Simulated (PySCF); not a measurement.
**Run report: W²⁺, atomic calculation**

- system: W²⁺, configuration 1s2 2s2 2p6 3s2 3p6 3d10 4s2 4p6 4d10 4f14 5s2 5p6 5d4, multiplicity 5.
- method: unrestricted B3LYP, jorge-DZP-DKH, non-relativistic, point nucleus (PySCF)

**Input file**
```python
from pyscf import gto, scf, dft, mp, cc
import basis_set_exchange as bse
mol = gto.M(atom="W 0 0 0", charge=2, spin=4, symmetry="D2h",
            basis=gto.basis.parse(bse.get_basis("jorge-DZP-DKH", elements=["W"], fmt="nwchem", header=False)))
mf = dft.UKS(mol, xc="B3LYP")
mf.irrep_nelec = {'Ag': (10, 9), 'B1g': (3, 2), 'B2g': (3, 2), 'B3g': (3, 2), 'Au': (1, 1), 'B1u': (6, 6), 'B2u': (6, 6), 'B3u': (6, 6)}
mf.kernel()
```

The script is an equivalent of what the driver set up; the driver started from orbitals of its own, so the log can be shorter than this script's would be, and it computed the properties (radii, ⟨L²⟩, response) afterwards. It held the occupations shell by shell, which the script's counts by irreducible representation don't always enforce.

Hardware: 1 thread of Arm Neoverse V1, 23 GiB of memory available, shared host.

Launched within a batch (the task file carries these settings):
```bash
OMP_NUM_THREADS=1 python <driver script> TASK.json OUT
```

**The program's output (extracts)**
```
damping factor = 0
level_shift factor = 0
DIIS = <class 'pyscf.scf.diis.CDIIS'>
diis_start_cycle = 1
diis_space = 10
diis_damp = 0
SCF conv_tol = 1e-09
SCF conv_tol_grad = None
number electrons alpha = 38  beta = 34
XC functionals = B3LYP
    P. J. Stephens, F. J. Devlin, C. F. Chabalowski, and M. J. Frisch.,  J. Phys. Chem. 98, 11623 (1994)
cycle= 1 E= -14988.2579617241  delta_E= -0.0174  |g|= 0.159  |ddm|= 0.479
cycle= 2 E= -14988.2586147783  delta_E= -0.000653  |g|= 0.129  |ddm|= 0.229
cycle= 3 E= -14988.2613753225  delta_E= -0.00276  |g|= 0.00687  |ddm|= 0.121
cycle= 4 E= -14988.2613857507  delta_E= -1.04e-05  |g|= 7.07e-05  |ddm|= 0.00723
cycle= 5 E= -14988.2613857527  delta_E= -1.95e-09  |g|= 4.61e-06  |ddm|= 0.000126
cycle= 6 E= -14988.2613857527  delta_E= -2.91e-11  |g|= 3.45e-07  |ddm|= 8.27e-06
converged SCF energy = -14988.2613857527  <S^2> = 6.0009405  2S+1 = 5.0003762
```

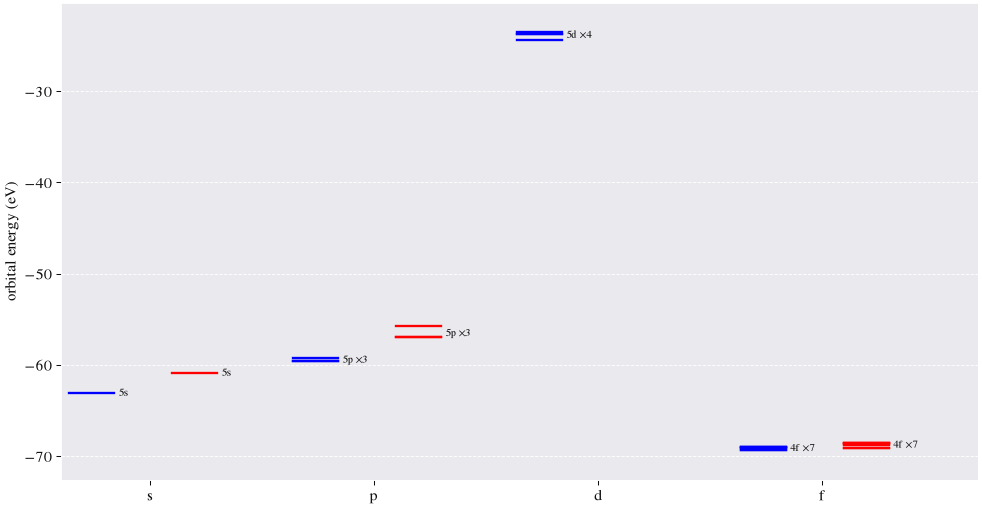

**Figure 1.** Orbital energies of the mean field, from the top down to −69.4 eV, by angular momentum, α spin at the left of each column and β at the right; ×n counts the orbitals under one label. The highest filled orbital is 5d α at −23.5 eV, the lowest empty one d α at −21.3 eV.

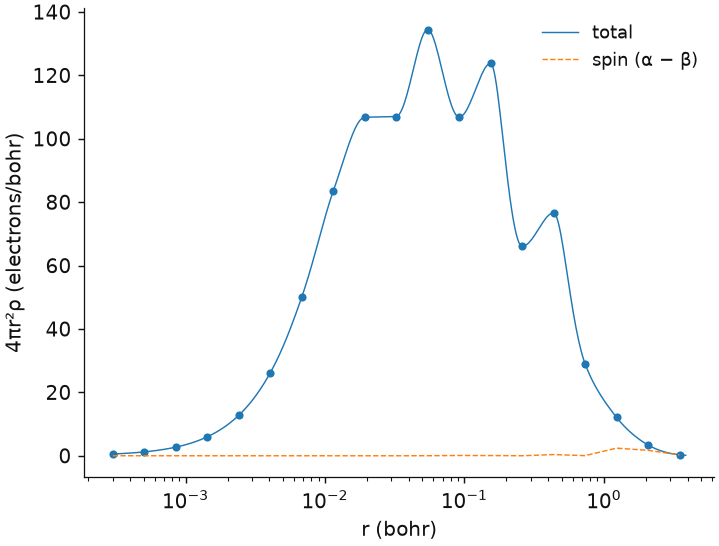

**Figure 2.** Spherically averaged radial density 4πr²ρ of the mean field and its spin part; markers are the stored points, which are sparse, and the line is a monotone interpolation between them. The largest stored value is 134 electrons/bohr at r = 0.055 bohr. Root-mean-square radii of the shells: 4d 0.570, 4s 0.598, 4f 0.653, 5p 1.44, 5s 1.63, 5d 1.97 bohr.

**Outcome**

- outcome: converged
- total energy: −14988.2614 hartree
- kinetic energy: 15730.4607 hartree
- ⟨S²⟩: 6.001
- ⟨L²⟩: 6.01
- SCF iterations: 6
- wall time: 2.9 s

**What is odd here**

The input is odd on purpose: basis contracted for another Hamiltonian. The program ran to the end. Its numbers are those of this setting; this run alone doesn't show how far the oddity moves them. Relativity is left out, which matters for an atom this heavy.
